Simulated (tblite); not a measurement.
Run report: CH4BrClFGaN (charge −1), frequency calculation

System: CH4BrClFGaN, charge −1.
Method: GFN2-xTB harmonic vibrations, gas phase (tblite 0.8.0).

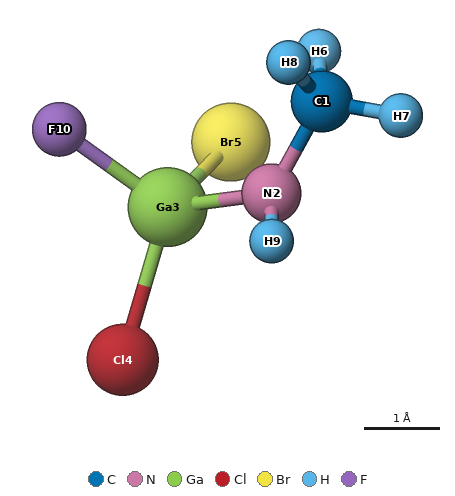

**Figure 1.** The input geometry (ball-and-stick view, seen at a tilt; atoms are numbered from 1 in the order of the input). Sticks mark near contacts.

Input file
```
{"job": {"kind": "ir", "xc": "GFN2-xTB", "basis": "xTB"}, "charge": -1, "multiplicity": 1}
C     -1.112917    -0.633773    -0.163986
N     -0.052393     0.318017    -0.425379
Ga     1.239199     0.898838     0.814073
Cl     2.594244     2.272337    -0.112624
Br     2.252888    -1.042450     1.582239
H     -0.792855    -1.310728     0.630752
H     -1.322173    -1.238280    -1.059316
H     -2.056718    -0.164329     0.154887
H     -0.330828     0.973820    -1.146419
F      0.521968     1.657473     2.311897
```

The first line tells a small driver script what to run in tblite; the rest is the geometry in Å.

Launch command:
```bash
OMP_NUM_THREADS=1 python <driver script> task.json out
```

Output
```
mode    cm-1     km/mol
  1      47.2      1.10
  2      76.1      0.39
  3      91.5      4.45
  4     118.1      5.00
  5     124.7     14.57
  6     135.3     17.89
  7     162.4     27.87
  8     240.8     29.42
  9     254.2     15.65
 10     327.4     90.98
 11     371.9     49.67
 12     432.9    102.90
 13     516.9     73.65
 14    1039.7     51.91
 15    1092.2     64.69
 16    1118.6      8.31
 17    1340.1     24.55
 18    1428.4      9.24
 19    1490.6      0.10
 20    1514.1     13.51
 21    2817.4    108.04
 22    2863.1    157.41
 23    2972.8     36.44
 24    3358.6     33.37
ZPE 143.163  H(298)-E 172.390  G(298)-E 45.939 kJ/mol  S 424.12 J/(mol K)
```

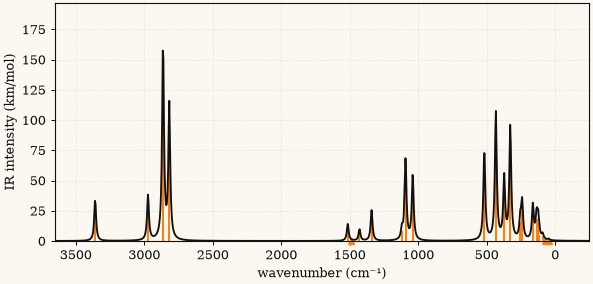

**Figure 2.** Harmonic infrared spectrum, unscaled: sticks (degenerate modes added up, dark ones marked on the axis) with a Lorentzian envelope of 16 cm⁻¹ full width, scaled to the tallest stick. 24 modes from 47 to 3359 cm⁻¹, none imaginary. The strongest line is at 2863 cm⁻¹ (157 km/mol).

Results in brief

- outcome: converged
- total energy: −602.6694 eV
- zero-point energy: 34.2170 kcal/mol
- hardware: 1 CPU thread, shared host
- peak memory: 0.32 GiB

Timing: the GFN2-xTB harmonic vibrations run behind this (10 atoms in its input) took 0.2 s on one thread of AMD EPYC 9R45. The machine was shared with other jobs, which can slow a run.
